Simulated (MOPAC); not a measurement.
# Geometry relaxation of Si$_{2}$H$_{4}$O$_{3}$F$_{2}$ (charge +1) (part 1 of 5)

System: Si$_{2}$H$_{4}$O$_{3}$F$_{2}$, charge +1, multiplicity 2.
Method: PM6-DH2, unrestricted, dispersion DH2 (MOPAC 23.2.5).

The geometry was optimised with PM6-DH2.

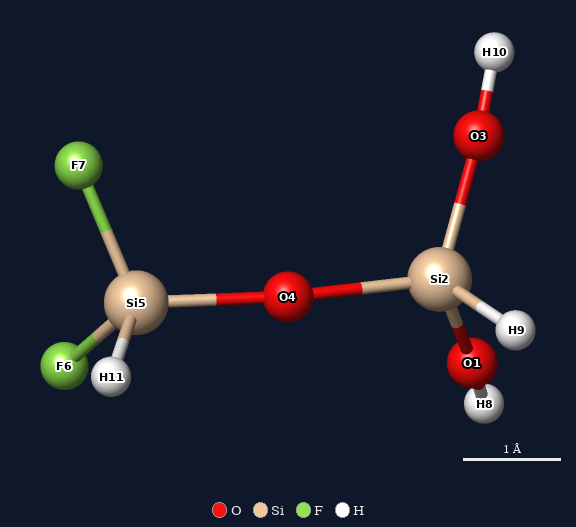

Figure 1. The input geometry (ball-and-stick view, seen at a tilt; atoms are numbered from 1 in the order of the input). Bond lengths as drawn: F–Si 1.56 Å, H–O 0.90 Å, H–Si 1.41 to 1.42 Å and O–Si 1.55 to 1.66 Å.

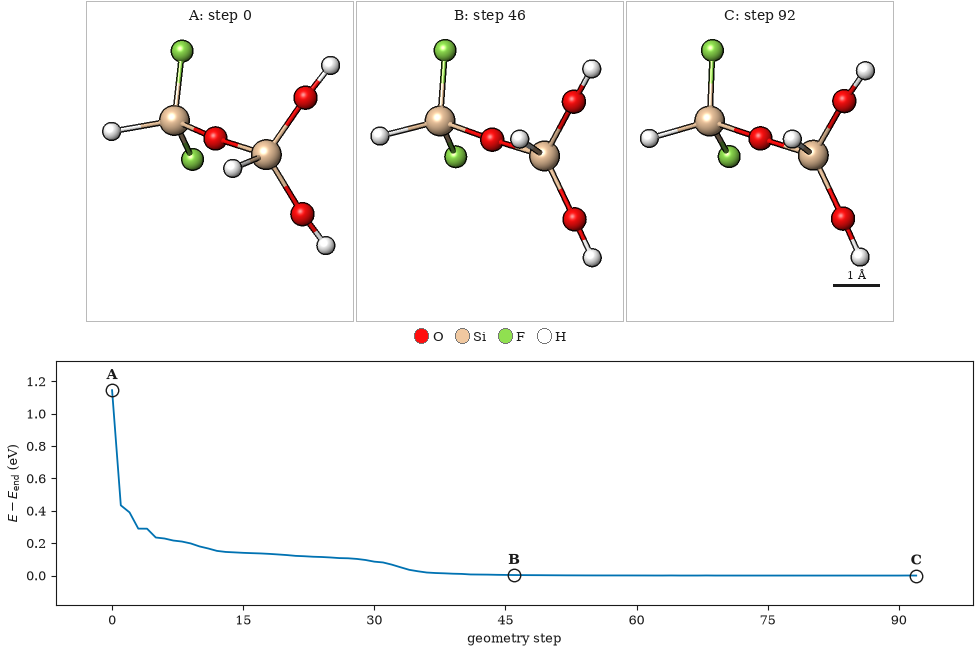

Figure 2. Frames of the relaxation (ball-and-stick view, seen at a tilt) above the curves, on which the letters mark them (steps are counted from 0).

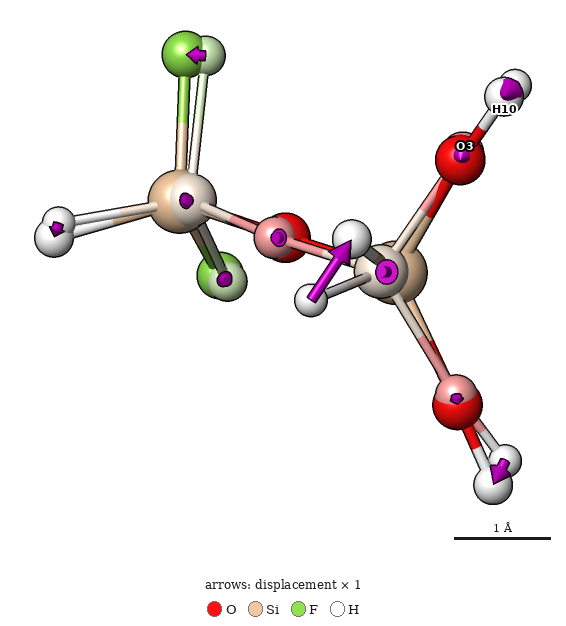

Figure 3. Start (faint) and end (solid) with the displacements as pink arrows, at true length (ball-and-stick view, seen at a tilt). The two geometries are laid on each other by the best rigid fit. The atom that moves furthest after the best rigid fit is H9 (0.77 Å). By element the largest moves are H 0.77 Å, Si 0.36 Å, F 0.21 Å, O 0.20 Å. Among the contacts that change: Si2–H9 1.409 → 1.653 Å, O4–Si5 1.603 → 1.695 Å, Si2–O4 1.656 → 1.575 Å, Si2–O3 1.551 → 1.600 Å. Among the angles that change: O3–Si2–H9 104.8° → 57.6°, O1–Si2–O4 111.8° → 120.1°, O3–Si2–O4 111.8° → 118.5°. After 92 geometry steps the energy has fallen by 1.146 eV. The largest force component goes from 4 to 0.00066 eV/Å. (Atoms are counted from 1 in the order of the input.)

The input that produced these results follows, with the program's output.

**Input (run.mop)**
```
PM6-DH2 DOUBLET GNORM=0.05 CYCLES=300 CHARGE=1 UHF DISP THREADS=1 AUX(PRECISION=6)


O     -1.590199 1    -1.408261 1    -0.438326 1
Si    -1.251457 1     0.021595 1     0.059933 1
O     -1.628460 1     0.339955 1     1.530634 1
O      0.316293 1     0.433655 1    -0.276582 1
Si     1.891550 1     0.680210 1    -0.441829 1
F      2.642658 1    -0.651757 1    -0.768849 1
F      2.515567 1     1.275068 1     0.862726 1
H     -1.710398 1    -2.274770 1    -0.631880 1
H     -2.066742 1     0.872955 1    -0.712653 1
H     -1.770362 1     0.428488 1     2.410934 1
H      2.121685 1     1.593161 1    -1.502302 1
```

Run as:
```bash
mopac run.mop
```

**Log**
```
MOPAC v23.2.5
PM6-DH2 CALCULATION RESULTS

 *  PM6-DH2    - CORRECT DISPERSION AND HYDROGEN BOND TERMS USING PM6-DH2
 *  DOUBLET    - SPIN STATE DEFINED AS A DOUBLET
 *  UHF        - UNRESTRICTED HARTREE-FOCK CALCULATION
 *
 *
 *
 *                 CHARGE ON SYSTEM = +1
 *
 *
 *
 *  THREADS=1  - MULTI-THREADING NOT USED
 *  CYCLES=    - DO A MAXIMUM OF 300 STEPS
 *  GNORM      - EXIT WHEN GRADIENT NORM DROPS BELOW 0.050
 *  AUX        - OUTPUT AUXILIARY INFORMATION
 *  DISP       - PRINT DISPERSION AND HYDROGEN BOND ENERGIES
PM6-DH2 DOUBLET GNORM=0.05 CYCLES=300 CHARGE=1 UHF DISP THREADS=1 AUX(PRECISION=6)

   ATOM   CHEMICAL          X               Y               Z
  NUMBER   SYMBOL      (ANGSTROMS)     (ANGSTROMS)     (ANGSTROMS)

     1       O         -1.59019900  *  -1.40826100  *  -0.43832600  *
     2      Si         -1.25145700  *   0.02159500  *   0.05993300  *
     3       O         -1.62846000  *   0.33995500  *   1.53063400  *
     4       O          0.31629300  *   0.43365500  *  -0.27658200  *
     5      Si          1.89155000  *   0.68021000  *  -0.44182900  *
     6       F          2.64265800  *  -0.65175700  *  -0.76884900  *
     7       F          2.51556700  *   1.27506800  *   0.86272600  *
     8       H         -1.71039800  *  -2.27477000  *  -0.63188000  *
     9       H         -2.06674200  *   0.87295500  *  -0.71265300  *
    10       H         -1.77036200  *   0.42848800  *   2.41093400  *
    11       H          2.12168500  *   1.59316100  *  -1.50230200  *

          CARTESIAN COORDINATES

    NO.       ATOM           X           Y           Z

     1         O         -1.5902     -1.4083     -0.4383
     2        Si         -1.2515      0.0216      0.0599
     3         O         -1.6285      0.3400      1.5306
     4         O          0.3163      0.4337     -0.2766
     5        Si          1.8916      0.6802     -0.4418
     6         F          2.6427     -0.6518     -0.7688
     7         F          2.5156      1.2751      0.8627
     8         H         -1.7104     -2.2748     -0.6319
     9         H         -2.0667      0.8730     -0.7127
    10         H         -1.7704      0.4285      2.4109
    11         H          2.1217      1.5932     -1.5023

           Empirical Formula: H4 O3 Si2 F2  =    11 atoms

      MOLECULAR POINT GROUP   :   C1

 DOUBLET STATE CALCULATION

          UHF CALCULATION, NO. OF ALPHA ELECTRONS =   22
                           NO. OF BETA  ELECTRONS =   21

          Geometry optimization using EF

          *********************************************
          *                                           *
          *                 WARNING                   *
          *                                           *
          *********************************************

          Dispersion parameters missing for Silicon

          *********************************************
          *                                           *
          *              END OF WARNING               *
          *                                           *
          *********************************************

          DIAGONAL MATRIX USED AS START HESSIAN

 CYCLE:     1 TIME:   0.016 TIME LEFT:  2.00D  GRAD.:   186.563 HEAT: -198.6256
 CYCLE:     2 TIME:   0.008 TIME LEFT:  2.00D  GRAD.:    86.479 HEAT: -215.0401
 CYCLE:     3 TIME:   0.016 TIME LEFT:  2.00D  GRAD.:    95.839 HEAT: -216.0490
 CYCLE:     4 TIME:   0.000 TIME LEFT:  2.00D  GRAD.:    58.028 HEAT: -218.3632
 CYCLE:     5 TIME:   0.008 TIME LEFT:  2.00D  GRAD.:    56.138 HEAT: -218.3707
 CYCLE:     6 TIME:   0.008 TIME LEFT:  2.00D  GRAD.:    26.231 HEAT: -219.6272
 CYCLE:     7 TIME:   0.008 TIME LEFT:  2.00D  GRAD.:    23.690 HEAT: -219.7703
 CYCLE:     8 TIME:   0.008 TIME LEFT:  2.00D  GRAD.:    11.983 HEAT: -220.0582
 CYCLE:     9 TIME:   0.008 TIME LEFT:  2.00D  GRAD.:    16.783 HEAT: -220.2042
 CYCLE:    10 TIME:   0.000 TIME LEFT:  2.00D  GRAD.:    12.921 HEAT: -220.4746
 CYCLE:    11 TIME:   0.008 TIME LEFT:  2.00D  GRAD.:    10.639 HEAT: -220.8966
 CYCLE:    12 TIME:   0.008 TIME LEFT:  2.00D  GRAD.:     9.615 HEAT: -221.1928
 CYCLE:    13 TIME:   0.008 TIME LEFT:  2.00D  GRAD.:    10.170 HEAT: -221.5355
 CYCLE:    14 TIME:   0.000 TIME LEFT:  2.00D  GRAD.:     7.057 HEAT: -221.6843
 CYCLE:    15 TIME:   0.008 TIME LEFT:  2.00D  GRAD.:     5.546 HEAT: -221.7468
 CYCLE:    16 TIME:   0.008 TIME LEFT:  2.00D  GRAD.:     5.364 HEAT: -221.8114
 CYCLE:    17 TIME:   0.000 TIME LEFT:  2.00D  GRAD.:     5.356 HEAT: -221.8578
 CYCLE:    18 TIME:   0.008 TIME LEFT:  2.00D  GRAD.:     5.064 HEAT: -221.8990
 CYCLE:    19 TIME:   0.008 TIME LEFT:  2.00D  GRAD.:     5.163 HEAT: -221.9619
 CYCLE:    20 TIME:   0.008 TIME LEFT:  2.00D  GRAD.:     6.666 HEAT: -222.0439
 CYCLE:    21 TIME:   0.000 TIME LEFT:  2.00D  GRAD.:     7.146 HEAT: -222.1308
 CYCLE:    22 TIME:   0.008 TIME LEFT:  2.00D  GRAD.:     6.268 HEAT: -222.2442
 CYCLE:    23 TIME:   0.008 TIME LEFT:  2.00D  GRAD.:     4.890 HEAT: -222.2965
 CYCLE:    24 TIME:   0.008 TIME LEFT:  2.00D  GRAD.:     5.929 HEAT: -222.3679
 CYCLE:    25 TIME:   0.000 TIME LEFT:  2.00D  GRAD.:     5.298 HEAT: -222.4072
 CYCLE:    26 TIME:   0.008 TIME LEFT:  2.00D  GRAD.:     7.004 HEAT: -222.4740
 CYCLE:    27 TIME:   0.008 TIME LEFT:  2.00D  GRAD.:     3.777 HEAT: -222.5611
 CYCLE:    28 TIME:   0.000 TIME LEFT:  2.00D  GRAD.:     3.491 HEAT: -222.5884
 CYCLE:    29 TIME:   0.008 TIME LEFT:  2.00D  GRAD.:     4.156 HEAT: -222.6795
 CYCLE:    30 TIME:   0.008 TIME LEFT:  2.00D  GRAD.:     8.079 HEAT: -222.8334
 CYCLE:    31 TIME:   0.008 TIME LEFT:  2.00D  GRAD.:    13.550 HEAT: -223.0688
 CYCLE:    32 TIME:   0.008 TIME LEFT:  2.00D  GRAD.:    16.709 HEAT: -223.1824
 CYCLE:    33 TIME:   0.000 TIME LEFT:  2.00D  GRAD.:    16.129 HEAT: -223.4915
 CYCLE:    34 TIME:   0.008 TIME LEFT:  2.00D  GRAD.:     8.682 HEAT: -223.8695
 CYCLE:    35 TIME:   0.008 TIME LEFT:  2.00D  GRAD.:     8.371 HEAT: -224.2339
 CYCLE:    36 TIME:   0.008 TIME LEFT:  2.00D  GRAD.:     9.553 HEAT: -224.4424
 CYCLE:    37 TIME:   0.000 TIME LEFT:  2.00D  GRAD.:     6.555 HEAT: -224.6173
 CYCLE:    38 TIME:   0.016 TIME LEFT:  2.00D  GRAD.:     4.790 HEAT: -224.6888
 CYCLE:    39 TIME:   0.000 TIME LEFT:  2.00D  GRAD.:     4.931 HEAT: -224.7322
 CYCLE:    40 TIME:   0.008 TIME LEFT:  2.00D  GRAD.:     4.881 HEAT: -224.7865
 CYCLE:    41 TIME:   0.008 TIME LEFT:  2.00D  GRAD.:     6.255 HEAT: -224.8169
 CYCLE:    42 TIME:   0.008 TIME LEFT:  2.00D  GRAD.:     3.266 HEAT: -224.8934
 CYCLE:    43 TIME:   0.000 TIME LEFT:  2.00D  GRAD.:     2.148 HEAT: -224.9065
 CYCLE:    44 TIME:   0.008 TIME LEFT:  2.00D  GRAD.:     1.948 HEAT: -224.9187
 CYCLE:    45 TIME:   0.008 TIME LEFT:  2.00D  GRAD.:     3.878 HEAT: -224.9452
 CYCLE:    46 TIME:   0.008 TIME LEFT:  2.00D  GRAD.:     2.465 HEAT: -224.9609
 CYCLE:    47 TIME:   0.000 TIME LEFT:  2.00D  GRAD.:     1.551 HEAT: -224.9776
 CYCLE:    48 TIME:   0.008 TIME LEFT:  2.00D  GRAD.:     1.554 HEAT: -224.9863
 CYCLE:    49 TIME:   0.008 TIME LEFT:  2.00D  GRAD.:     1.858 HEAT: -224.9940
 CYCLE:    50 TIME:   0.008 TIME LEFT:  2.00D  GRAD.:     1.521 HEAT: -224.9990
 CYCLE:    51 TIME:   0.000 TIME LEFT:  2.00D  GRAD.:     1.055 HEAT: -225.0076
 CYCLE:    52 TIME:   0.008 TIME LEFT:  2.00D  GRAD.:     0.967 HEAT: -225.0144
 CYCLE:    53 TIME:   0.008 TIME LEFT:  2.00D  GRAD.:     1.212 HEAT: -225.0220
 CYCLE:    54 TIME:   0.008 TIME LEFT:  2.00D  GRAD.:     1.186 HEAT: -225.0257
 CYCLE:    55 TIME:   0.000 TIME LEFT:  2.00D  GRAD.:     0.936 HEAT: -225.0305
 CYCLE:    56 TIME:   0.008 TIME LEFT:  2.00D  GRAD.:     0.607 HEAT: -225.0332
 CYCLE:    57 TIME:   0.008 TIME LEFT:  2.00D  GRAD.:     0.430 HEAT: -225.0353
 CYCLE:    58 TIME:   0.008 TIME LEFT:  2.00D  GRAD.:     0.406 HEAT: -225.0356
 CYCLE:    59 TIME:   0.000 TIME LEFT:  2.00D  GRAD.:     0.494 HEAT: -225.0362
 CYCLE:    60 TIME:   0.008 TIME LEFT:  2.00D  GRAD.:     0.550 HEAT: -225.0369
 CYCLE:    61 TIME:   0.008 TIME LEFT:  2.00D  GRAD.:     1.450 HEAT: -225.0390
 CYCLE:    62 TIME:   0.008 TIME LEFT:  2.00D  GRAD.:     0.984 HEAT: -225.0413
 CYCLE:    63 TIME:   0.000 TIME LEFT:  2.00D  GRAD.:     0.346 HEAT: -225.0449
 CYCLE:    64 TIME:   0.008 TIME LEFT:  2.00D  GRAD.:     0.329 HEAT: -225.0466
 CYCLE:    65 TIME:   0.008 TIME LEFT:  2.00D  GRAD.:     0.864 HEAT: -225.0378
 CYCLE:    66 TIME:   0.008 TIME LEFT:  2.00D  GRAD.:     0.334 HEAT: -225.0483
 CYCLE:    67 TIME:   0.008 TIME LEFT:  2.00D  GRAD.:     0.294 HEAT: -225.0482
 CYCLE:    68 TIME:   0.000 TIME LEFT:  2.00D  GRAD.:     0.290 HEAT: -225.0484
 CYCLE:    69 TIME:   0.016 TIME LEFT:  2.00D  GRAD.:     2.151 HEAT: -225.0384
 CYCLE:    70 TIME:   0.008 TIME LEFT:  2.00D  GRAD.:     0.358 HEAT: -225.0493
 CYCLE:    71 TIME:   0.008 TIME LEFT:  2.00D  GRAD.:     0.278 HEAT: -225.0494
 CYCLE:    72 TIME:   0.000 TIME LEFT:  2.00D  GRAD.:     0.259 HEAT: -225.0498
 CYCLE:    73 TIME:   0.008 TIME LEFT:  2.00D  GRAD.:     0.304 HEAT: -225.0503
 CYCLE:    74 TIME:   0.008 TIME LEFT:  2.00D  GRAD.:     0.162 HEAT: -225.0508
 CYCLE:    75 TIME:   0.008 TIME LEFT:  2.00D  GRAD.:     0.138 HEAT: -225.0509
 CYCLE:    76 TIME:   0.008 TIME LEFT:  2.00D  GRAD.:     0.305 HEAT: -225.0505
 CYCLE:    77 TIME:   0.000 TIME LEFT:  2.00D  GRAD.:     0.169 HEAT: -225.0509
 CYCLE:    78 TIME:   0.008 TIME LEFT:  2.00D  GRAD.:     0.352 HEAT: -225.0504
 CYCLE:    79 TIME:   0.008 TIME LEFT:  2.00D  GRAD.:     0.121 HEAT: -225.0510
 CYCLE:    80 TIME:   0.008 TIME LEFT:  2.00D  GRAD.:     0.195 HEAT: -225.0508
 CYCLE:    81 TIME:   0.000 TIME LEFT:  2.00D  GRAD.:     0.150 HEAT: -225.0510
 CYCLE:    82 TIME:   0.016 TIME LEFT:  2.00D  GRAD.:     0.140 HEAT: -225.0510
 CYCLE:    83 TIME:   0.000 TIME LEFT:  2.00D  GRAD.:     0.324 HEAT: -225.0509
 CYCLE:    84 TIME:   0.008 TIME LEFT:  2.00D  GRAD.:     0.128 HEAT: -225.0511
 CYCLE:    85 TIME:   0.008 TIME LEFT:  2.00D  GRAD.:     0.426 HEAT: -225.0490
 CYCLE:    86 TIME:   0.008 TIME LEFT:  2.00D  GRAD.:     0.087 HEAT: -225.0511
 CYCLE:    87 TIME:   0.000 TIME LEFT:  2.00D  GRAD.:     0.080 HEAT: -225.0511
 CYCLE:    88 TIME:   0.008 TIME LEFT:  2.00D  GRAD.:     0.080 HEAT: -225.0511
 CYCLE:    89 TIME:   0.008 TIME LEFT:  2.00D  GRAD.:     0.080 HEAT: -225.0512
 CYCLE:    90 TIME:   0.008 TIME LEFT:  2.00D  GRAD.:     0.143 HEAT: -225.0511
 CYCLE:    91 TIME:   0.000 TIME LEFT:  2.00D  GRAD.:     0.071 HEAT: -225.0513
 CYCLE:    92 TIME:   0.008 TIME LEFT:  2.00D  GRAD.:     0.636 HEAT: -225.0435
 CYCLE:    93 TIME:   0.008 TIME LEFT:  2.00D  GRAD.:     0.037 HEAT: -225.0513

     GRADIENT =  0.03657 IS LESS THAN CUTOFF =  0.05000

 -------------------------------------------------------------------------------
 PM6-DH2 DOUBLET GNORM=0.05 CYCLES=300 CHARGE=1 UHF DISP THREADS=1 AUX(PRECISION=6)

     GEOMETRY OPTIMISED USING EIGENVECTOR FOLLOWING (EF).
     SCF FIELD WAS ACHIEVED

                              PM6-DH2 CALCULATION

          FINAL HEAT OF FORMATION =       -225.05125 KCAL/MOL =    -941.61441 KJ/MOL

          TOTAL ENERGY            =     -46515.64065 KCAL/MOL = ELECTRONIC ENERGY + CORE-CORE REPULSION
          ENERGY OF ATOMS         =      46290.94927 KCAL/MOL
                              SUM =       -224.69137 KCAL/MOL
          DISPERSION ENERGY       =         -0.35987 KCAL/MOL
                              SUM =       -225.05125 KCAL/MOL = FINAL HEAT OF FORMATION

          TOTAL ENERGY            =      -2017.10909 EV
          ELECTRONIC ENERGY       =      -5732.26865 EV
          CORE-CORE REPULSION     =       3715.15956 EV
          COSMO AREA              =        150.94 SQUARE ANGSTROMS
          COSMO VOLUME            =        142.31 CUBIC ANGSTROMS

          GRADIENT NORM           =          0.03657          =       0.01102 PER ATOM
          IONIZATION POTENTIAL    =         15.645917 EV
          ALPHA SOMO LUMO (EV)    =        -15.646 -5.373
          BETA  SOMO LUMO (EV)    =        -15.900 -7.941
          NO. OF ALPHA ELECTRONS  =         22
          NO. OF BETA  ELECTRONS  =         21
          MOLECULAR WEIGHT        =        146.1976         POINT GROUP:  C1

          MOLECULAR DIMENSIONS (Angstroms)

            Atom       Atom       Distance
            H     8    F     7     5.99235
            H    10    F     6     5.61957
            F     6    H    11     2.19640

          SCF CALCULATIONS        =         97

          WALL-CLOCK TIME         =      0.594 SECONDS
          COMPUTATION TIME        =      0.467 SECONDS

   ATOM   CHEMICAL          X               Y               Z
  NUMBER   SYMBOL      (ANGSTROMS)     (ANGSTROMS)     (ANGSTROMS)

     1       O         -1.68026733  *  -1.39746085  *  -0.52729166  *
     2      Si         -1.09557362  *  -0.17575145  *   0.17582471  *
     3       O         -1.80865939  *   0.41984870  *   1.47892035  *
     4       O          0.35590718  *   0.32124003  *  -0.17994756  *
     5      Si          1.98083523  *   0.68982839  *  -0.48880295  *
     6       F          2.72264378  *  -0.64270242  *  -0.78203751  *
     7       F          2.54641255  *   1.38607765  *   0.77971291  *
     8       H         -1.95454917  *  -2.16533192  *  -0.96301519  *
     9       H         -2.17163742  *   1.07726066  *   0.10095102  *
    10       H         -2.25028636  *   0.70592814  *   2.25786812  *
    11       H          2.09425722  *   1.55822037  *  -1.60235243  *

                             CARTESIAN COORDINATES

   1    O       -1.680267328    -1.397460855    -0.527291663
   2   Si       -1.095573625    -0.175751454     0.175824713
   3    O       -1.808659395     0.419848695     1.478920353
   4    O        0.355907180     0.321240028    -0.179947558
   5   Si        1.980835229     0.689828394    -0.488802951
   6    F        2.722643777    -0.642702417    -0.782037510
   7    F        2.546412547     1.386077653     0.779712908
   8    H       -1.954549172    -2.165331925    -0.963015189
   9    H       -2.171637417     1.077260660     0.100951025
  10    H       -2.250286361     0.705928135     2.257868123
  11    H        2.094257224     1.558220374    -1.602352429

           Empirical Formula: H4 O3 Si2 F2  =    11 atoms

      MOLECULAR POINT GROUP   :   C1

          ALPHA EIGENVALUES
 -44.49591 -44.17924 -36.50011 -35.56486 -34.17795 -27.12451 -24.85634 -22.86980
 -21.61279 -20.31375 -20.15271 -20.03139 -19.62230 -19.57542 -19.36178 -19.03951
 -18.87741 -18.66795 -18.55156 -17.62427 -16.02301 -15.64592  -5.37300  -3.77084
  -3.23440  -3.16547  -2.89474  -2.67062  -2.57960  -2.53306  -2.24866  -1.93881
  -1.58744  -1.40490  -1.31109  -0.48882   0.64467   0.93780   1.01115   1.14463
   1.62802   1.85946

           BETA EIGENVALUES
 -44.49561 -44.17868 -35.78537 -35.26177 -34.06895 -26.72316 -24.41078 -22.73883
 -20.48768 -20.20517 -19.93670 -19.76675 -19.58939 -19.53310 -19.27858 -19.03262
 -18.82138 -18.62903 -18.48829 -17.43156 -15.90037  -7.94080  -4.06456  -3.70025
  -3.09724  -2.94701  -2.84390  -2.58112  -2.53148  -2.45350  -2.11295  -1.69896
  -1.42684  -1.35430  -1.27421  -0.22652   0.77924   1.04295   1.14386   1.25114
   1.70403   1.88278

              NET ATOMIC CHARGES AND DIPOLE CONTRIBUTIONS
```
